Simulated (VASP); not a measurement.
# MgI2: band edges, masses and strain, part 8 of 8

Wanted: where the band edges of MgI2 lie, how heavy the carriers are and how strain moves the gap. The cell is generated by rule, not measured, and may not be a known phase.

VASP 6.6.1, plane waves and PAW; the level of theory is named at each step.

So far. Step 16 (Bands of the strained cell, strain along x 0.5 %): The run ends at a pressure of 9.55 GPa. Step 18 (Orbitals for bands with HSE06): At this level the gap is 0.34 eV on the k-mesh of the self-consistent run, which can miss the band edges.

The structure was built from a prototype and need not be the compound's stable phase.

### Step 19. Bands with HSE06

This step: HSE06; plane waves and PAW (Mg, I); invented cell (VASP 6.6.1).

A quarter of screened exact exchange corrects much of the semilocal gap error; its cost forces a coarser mesh.

Input file INCAR:

```
SYSTEM = MgI2
PREC = Accurate
ENCUT = 400
EDIFF = 1E-06
NELM = 100
ISMEAR = 0
SIGMA = 0.02
LREAL = .FALSE.
ALGO = Normal
LHFCALC = .TRUE.
AEXX = 0.25
GGA = PE
HFSCREEN = 0.2
LASPH = .TRUE.
NBANDS = 14
PRECFOCK = Fast
LORBIT = 11
LWAVE = .FALSE.
LCHARG = .FALSE.
KPAR = 4
ISIF = 2
```

Input file POSCAR:

```
MgI2
1.0
    0.0000000000      3.5065900000      3.5065900000
    3.5065900000      0.0000000000      3.5065900000
    3.5065900000      3.5065900000      0.0000000000
Mg I
1 2
Direct
    0.0000000000      0.0000000000      0.0000000000
    0.2500000000      0.2500000000      0.2500000000
    0.7500000000      0.7500000000      0.7500000000
```

Input file KPOINTS:

```
Automatic mesh
0
Gamma
4 4 4
0 0 0
```

Input file KPOINTS_OPT:

```
Line mode
8
Line-mode
Reciprocal
  0.00000000   0.00000000   0.00000000 GAMMA
  0.50000000   0.00000000   0.50000000 X

  0.50000000   0.00000000   0.50000000 X
  0.50000000   0.25000000   0.75000000 W

  0.50000000   0.25000000   0.75000000 W
  0.37500000   0.37500000   0.75000000 K

  0.37500000   0.37500000   0.75000000 K
  0.00000000   0.00000000   0.00000000 GAMMA

  0.00000000   0.00000000   0.00000000 GAMMA
  0.50000000   0.50000000   0.50000000 L

  0.50000000   0.50000000   0.50000000 L
  0.62500000   0.25000000   0.62500000 U

  0.62500000   0.25000000   0.62500000 U
  0.50000000   0.25000000   0.75000000 W

  0.50000000   0.25000000   0.75000000 W
  0.50000000   0.50000000   0.50000000 L

  0.50000000   0.50000000   0.50000000 L
  0.37500000   0.37500000   0.75000000 K

  0.62500000   0.25000000   0.62500000 U
  0.50000000   0.00000000   0.50000000 X
```

PAW data sets: Mg and I (PBE family, release 64).

The run starts from files that an earlier step left in the folder.

The run is started by

```
$ mpirun -np 4 vasp_std
```

Output:

```text
[banner, memory and clock lines left out]
running    4 mpi-ranks, on    1 nodes
 distrk:  each k-point on    1 cores,    4 groups
 distr:  one band on    1 cores,    1 groups

 POSCAR found type information on POSCAR MgI
 POSCAR found :  2 types and       3 ions
 LDA part: xc-table for (Slater+PW92), standard interpolation
 found WAVECAR, reading the header
 POSCAR, INCAR and KPOINTS ok, starting setup
 FFT: planning ... GRIDC
 FFT: planning ... GRID_SOFT
 FFT: planning ... GRID
 reading WAVECAR
 the WAVECAR file was read successfully
 initial charge from wavefunction
 entering main loop
       N       E                     dE             d eps       ncg     rms          rms(c)
DAV:   1    -0.737268447210E+01   -0.73727E+01   -0.58874E-01   224   0.546E+00    0.498E+00
DAV:   2    -0.737653448878E+01   -0.38500E-02   -0.14881E-02   242   0.894E-01    0.320E+00
DAV:   3    -0.737491281489E+01    0.16217E-02   -0.42215E-04   260   0.145E-01    0.189E+00
DAV:   4    -0.737433524298E+01    0.57757E-03   -0.21903E-04   260   0.955E-02    0.110E+00
DAV:   5    -0.737415674542E+01    0.17850E-03   -0.88296E-05   290   0.607E-02    0.643E-01
DAV:   6    -0.737409955286E+01    0.57193E-04   -0.25503E-05   314   0.328E-02    0.373E-01
DAV:   7    -0.737408057667E+01    0.18976E-04   -0.79575E-06   288   0.175E-02    0.216E-01
DAV:   8    -0.737407500244E+01    0.55742E-05   -0.30083E-06   272   0.108E-02    0.124E-01
DAV:   9    -0.737407340807E+01    0.15944E-05   -0.87137E-07   178   0.642E-03    0.721E-02
DAV:  10    -0.737407310524E+01    0.30282E-06   -0.56435E-07   148   0.539E-03
   1 F= -.73740731E+01 E0= -.73740731E+01  d E =-.482475E-16
 Start KPOINTS_OPT (optional k-point list driver)
k-point batch [1-8\80]
       N       E                     dE             ncg
DAV:   1     0.514144611168E+03   -0.12876E+04      232
DAV:   2    -0.302674574465E+02   -0.54441E+03      284
DAV:   3    -0.103793571727E+03   -0.73526E+02      272
DAV:   4    -0.105841721444E+03   -0.20481E+01      340
DAV:   5    -0.105860172688E+03   -0.18451E-01      294
DAV:   6    -0.105860455516E+03   -0.28283E-03      332
DAV:   7    -0.105860457862E+03   -0.23467E-05      218
DAV:   8    -0.105860457909E+03   -0.46728E-07      202
[...]
k-point batch [73-80\80]
       N       E                     dE             ncg
DAV:   1     0.489858520776E+03   -0.29507E+04      224
DAV:   2    -0.381407104586E+02   -0.52800E+03      294
DAV:   3    -0.111460202585E+03   -0.73319E+02      290
DAV:   4    -0.113187044060E+03   -0.17268E+01      344
DAV:   5    -0.113206905549E+03   -0.19861E-01      278
DAV:   6    -0.113207283548E+03   -0.37800E-03      328
DAV:   7    -0.113207289226E+03   -0.56784E-05      224
DAV:   8    -0.113207289417E+03   -0.19077E-06      210
```

Wall time 16 min (4 MPI ranks of AMD EPYC 7R43, shared host); peak memory 1.1 GiB.

Parts of OUTCAR (step 19):

```text
   k-points           NKPTS =      8   k-points in BZ     NKDIM =     64   number of bands    NBANDS=     14

   NELECT =      16.0000    total number of electrons

  exchange ACFDT corr.  =         0.00000000  see jH, gK, PRB 81, 115126

 E-fermi :   5.3140

 k-point     1 :       0.0000    0.0000    0.0000
  band No.  band energies     occupation
    ...
      4       0.7283      2.00000
      5       0.7283      2.00000
      6       3.4316      2.00000
      7       3.4316      2.00000
      8       3.4316      2.00000
      9       7.0837      0.00000
     10       8.3372      0.00000
     11       8.3373      0.00000
     12       8.3373      0.00000
     13      10.3802      0.00000
    ...

  Total        4.8962223      4.8962223      4.8962223     -0.0000000     -0.0000000      0.0000000
  in kB       90.9676021     90.9676021     90.9676021     -0.0000000     -0.0000000      0.0000000
  external PRESSURE =      90.9676021 kB  Pullay stress =       0.0000000 kB

 POSITION                                       TOTAL-FORCE (eV/Angst)
 -----------------------------------------------------------------------------------
      0.00000      0.00000      0.00000        -0.000000      0.000000     -0.000000
      1.75330      1.75330      1.75330         0.000000     -0.000000      0.000000
      5.25989      5.25989      5.25989        -0.000000     -0.000000     -0.000000
 -----------------------------------------------------------------------------------
    total drift:                                0.000042      0.000060      0.000060

  FREE ENERGIE OF THE ION-ELECTRON SYSTEM (eV)
  ---------------------------------------------------
  free  energy   TOTEN  =        -7.3740731052 eV

  energy  without entropy=       -7.3740731052  energy(sigma->0) =       -7.37407311

[... 7 parts as in an earlier step ...]

[... 9 further parts left out ...]
```

The k-mesh is coarse for exact exchange; levels may shift by about 0.1 eV on a finer one. The PAW data sets were made with PBE, which is usual practice but a small mismatch for other functionals.

Numbers from this step:

```yaml
scf_cycles: 10
free_energy_toten: -7.374 eV
fermi_energy: 5.314 eV
pressure: 9.097 GPa
least_gap_on_mesh_and_path: 1.069 eV
least_direct_gap_on_mesh_and_path: 1.069 eV
valence_top_at_k: 0.5, 0, 0.5
least_direct_gap_at_k: 0.5, 0, 0.5
```

The electronic bands at the labelled points (eV, zero at the valence-band top; v1 is the highest filled band, c1 the lowest empty one):

| point | v4 | v3 | v2 | v1 | c1 | c2 | c3 | c4 |
| --- | --- | --- | --- | --- | --- | --- | --- | --- |
| Γ | -4.48 | -1.77 | -1.77 | -1.77 | 1.88 | 3.13 | 3.13 | 3.13 |
| X | -5.60 | -0.83 | -0.83 | 0.00 | 1.07 | 5.27 | 7.20 | 7.69 |
| W | -3.65 | -3.65 | -0.56 | -0.33 | 2.59 | 4.09 | 6.61 | 6.61 |
| K | -5.23 | -1.83 | -1.66 | -0.27 | 2.15 | 5.51 | 6.14 | 6.74 |
| Γ | -4.48 | -1.77 | -1.77 | -1.77 | 1.88 | 3.13 | 3.13 | 3.13 |
| L | -3.84 | -3.66 | -3.52 | -3.52 | 4.03 | 5.93 | 5.93 | 6.55 |
| U | -5.23 | -1.83 | -1.66 | -0.27 | 2.15 | 5.51 | 6.14 | 6.74 |
| W | -3.65 | -3.65 | -0.56 | -0.33 | 2.59 | 4.09 | 6.61 | 6.61 |
| L | -3.84 | -3.66 | -3.52 | -3.52 | 4.03 | 5.93 | 5.93 | 6.55 |
| K | -5.23 | -1.83 | -1.66 | -0.27 | 2.15 | 5.51 | 6.14 | 6.74 |
| jump to U | -5.23 | -1.83 | -1.66 | -0.27 | 2.15 | 5.51 | 6.14 | 6.74 |
| X | -5.60 | -0.83 | -0.83 | 0.00 | 1.07 | 5.27 | 7.20 | 7.69 |

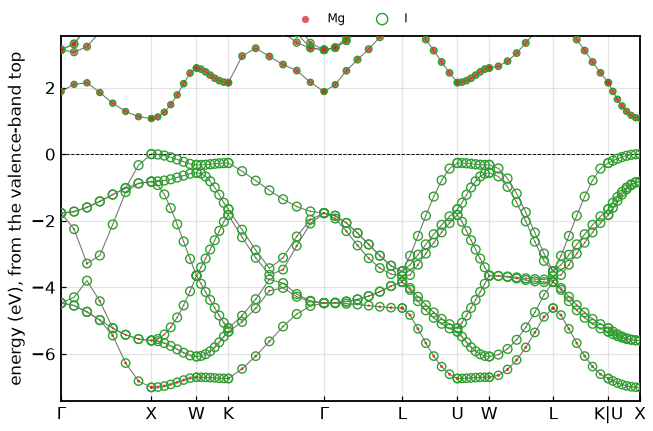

Electronic bands along the path; dots are coloured as in the legend, and their area grows with the weight.

### Step 20. Summary of results

```
gap, PBE                                                               : 0.342 eV
gap with spin-orbit coupling                                           : 0.356 eV
gap, HSE06 without spin-orbit coupling                                 : 1.07 eV
electron masses, over edge bands and x, y, z, with spin-orbit coupling : 0.33 to 1.3 electron masses
hole masses, over edge bands and x, y, z, with spin-orbit coupling     : 0.19 to 1.3 electron masses
mean electronic dielectric constant                                    : 5.59
```

**Reading.** In this Fm-3m structure, which need not be the stable phase, the PBE gap is 0.34 eV and direct. Spin-orbit coupling changes the gap by +0.01 eV. HSE06, on a coarser mesh, gives 1.07 eV, 0.73 eV more. The two step lengths give masses within 1 % of each other, so the edges are near parabolic along x, y and z; other directions were not tested. Stretching all axes by 0.5 % moves the gap by +70 meV. Where a small direct gap sets a mass, a semilocal functional that makes the gap too small makes the mass too light; phonons, excitons and temperature are left out.

[Lines on the potential files, build, host, timing and source positions are cut from VASP's logs without a mark.]

[Logs are printed without paths, hosts, clocks, repeated set-up lines and the standing remarks that a program may print on its own settings, such as how far it seeks lower states.]

[Hosts, paths, dates, database ids (printed as entryN), source tags and the programs' standing remarks are cut or masked in the printed files.]

[In band tables of VASP the shares of atoms and orbitals are scaled to a sum of 1 inside the atoms' spheres.]
